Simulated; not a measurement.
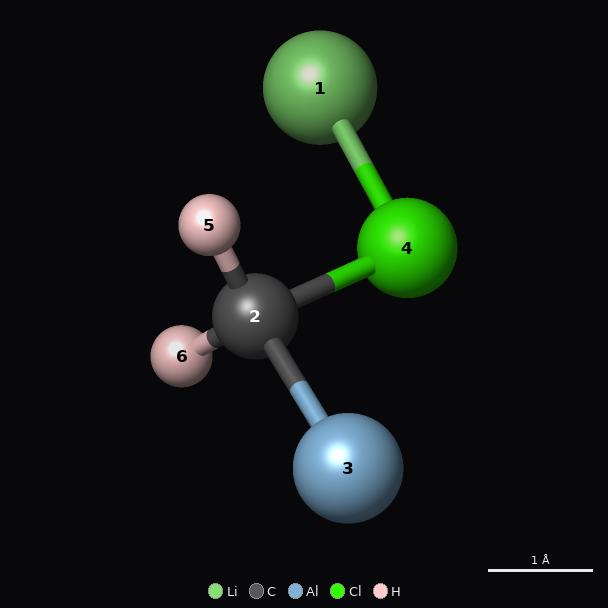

Numbered structure. Charge +1, singlet. Computed geometry: PBE-D4/def2-SVP optimisation. No frequency run is at hand to confirm it as a minimum.

Estimate the angles Al3–C2–Cl4, Al3–C2–H5, Cl4–C2–H5, H5–C2–H6, Li1–Cl4–C2.

| angle | degrees |
| --- | --- |
| Al3–C2–Cl4 | 102.8 |
| Al3–C2–H5 | 116.0 |
| Cl4–C2–H5 | 105.6 |
| H5–C2–H6 | 109.5 |
| Li1–Cl4–C2 | 105.4 |

Cost: the run behind this (6 atoms in its input) took 25 s (wall time) on 2 threads of Intel Xeon 6975P-C. The host was shared, and the program was a development build.
